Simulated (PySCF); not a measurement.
# C12H14Ti (Ti(C5H4Me)2): the cost of one run

Computed with PySCF 2.14.0 and routines of our own; the level stands in each step. Atoms count from 0.

### 1 The starting structure

27 atoms, charge 0, multiplicity 3; geometry from: GFN2-xTB.

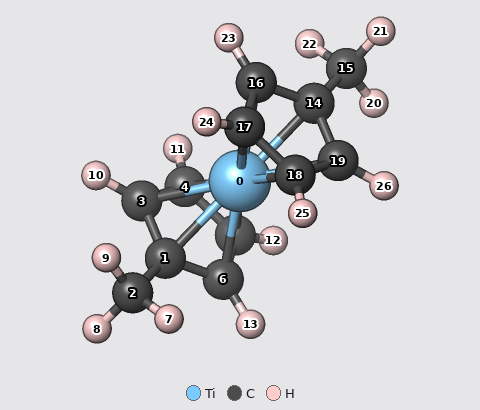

The starting geometry (titanium blue, carbon dark grey, hydrogen pink); sticks join atoms by distance alone.

### 2 Open-shell or spin-flip excitations: unrestricted TDA CAM-B3LYP/def2-SVP Ti:def2-TZVP

What the job is given:

```
{"job": {"kind": "uabs", "xc": "CAM-B3LYP", "basis": {"default": "def2-SVP", "Ti": "def2-TZVP"}, "nstates": 15, "tda": true, "pol": false}, "charge": 0, "multiplicity": 3}
Ti     0.003560     0.000600    -0.000580
C      0.129170     1.158870     1.844860
C      0.298620     2.645140     1.951700
C     -1.105620     0.456120     1.823410
C     -0.823660    -0.937060     1.798880
C      0.584190    -1.098140     1.804230
C      1.173310     0.195370     1.832250
H      1.236510     2.961440     1.491850
H      0.316900     2.946460     3.002430
H     -0.528220     3.165000     1.464460
H     -2.090340     0.904340     1.915900
H     -1.556030    -1.735170     1.870410
H      1.116680    -2.041150     1.880240
H      2.233070     0.409530     1.932910
C     -0.131480    -1.158580    -1.844680
C     -0.311350    -2.643770    -1.948670
C     -1.169960    -0.188810    -1.831350
C     -0.573110     1.101130    -1.805530
C      0.833800     0.931560    -1.802100
C      1.107400    -0.463270    -1.825940
H      0.528260    -3.168130    -1.489100
H     -0.365180    -2.943160    -2.998770
H     -1.235510    -2.956780    -1.459410
H     -2.231040    -0.397060    -1.930030
H     -1.099870     2.047210    -1.882360
H      1.570630     1.725570    -1.875020
H      2.089280    -0.917230    -1.919970
```

Method: unrestricted TDA CAM-B3LYP/def2-SVP Ti:def2-TZVP, vertical, gas phase, core orbitals frozen in the response.

Run with:

```
> OMP_NUM_THREADS=4 python excited_run.py task.json out
```

This one command runs all jobs of the session in turn.

**Question.** How long does this first job take on 4 threads of Arm Neoverse V2, shared host, and how much memory does it need?

About 3.9 min, with a peak of 2.3 GiB.
